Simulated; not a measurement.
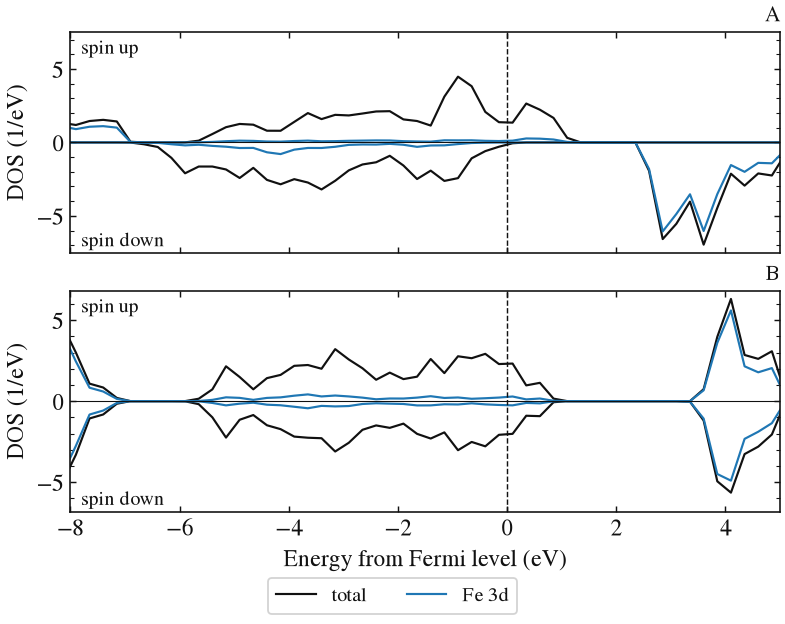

Spin-resolved densities of states of FeO2, space group P4_2/mnm (No. 136), 6 atoms in the cell, a structure borrowed from another compound, in two magnetic states on the same cell (spin down negative; each from its own Fermi level). DFT with r2SCAN, PAW plane waves, Ueff = 5.96 eV on Fe d, spin-polarised, 5×5×8 k mesh, 500 eV cutoff, Gaussian smearing of 0.015 eV.

> Which panel is which state: ferrimagnetic and ferromagnetic?

A is ferromagnetic (net moment 8.0 μB, local moments 9.0 μB in all, metal); B is ferrimagnetic (net moment 0.2 μB, local moments 8.9 μB in all, metal). Unequal spin channels mark a net moment; equal ones mean that moments cancel or are absent.

> Which of these states is lowest in energy?

The ferromagnetic one; the ferrimagnetic state lies 57 meV an atom higher. Other orders weren't compared here.

The structure was built from a prototype or by substitution, so it need not be a known phase.

Run times: of two timed runs behind this (inputs of 6 atoms), the shorter needed 49 s of wall time and the longer 2.6 min, on one thread (processor not recorded). The program was a development build.
